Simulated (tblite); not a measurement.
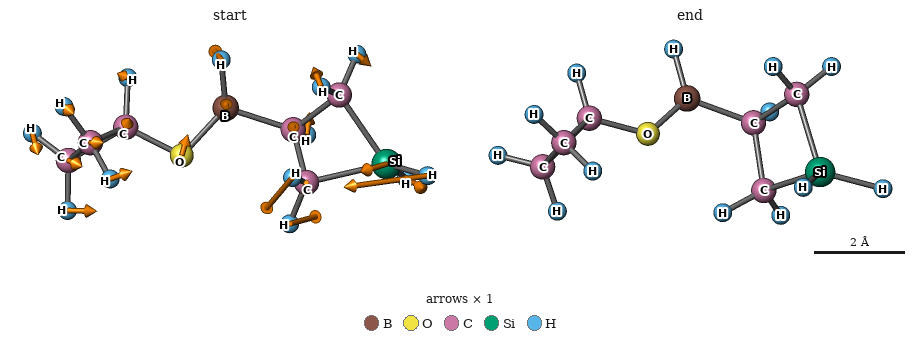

The structure of C₆H₁₃BOSi before (left) and after (right) a relaxation, at one scale. The orange arrows give the displacements, at their true length.

The picture is a ball-and-stick view, seen face on.

Computed with GFN2-xTB geometry optimisation, gas phase (tblite 0.8.0). 

Q: What changed between the two?

A: The largest move after the best rigid fit is that of an H atom, 2.14 Å. By element the largest moves are H 2.14 Å, Si 0.95 Å, C 0.95 Å, O 0.50 Å, B 0.37 Å. Near-neighbour distances that change, for instance: C–C 2.079 → 2.381 Å, B–O 1.472 → 1.330 Å, C–Si 1.849 → 1.903 Å, C–H 1.130 → 1.079 Å. Among the angles between lasting bonds that change: B–O–C 105.7° → 125.2°, C–C–C 86.2° → 99.8°, C–Si–C 68.0° → 77.4°. Among other motions, torsion angles change about C–C by about 45°, C–Si by about 40°, C–C by about 40°. After 196 geometry steps the energy has fallen by 2.260 eV.

Cost: the GFN2-xTB geometry optimisation behind this (22 atoms in its input) took 3 s of wall time on one thread of Arm Neoverse N1, with a peak memory of 0.18 GiB. The host was shared, so the time is rough.
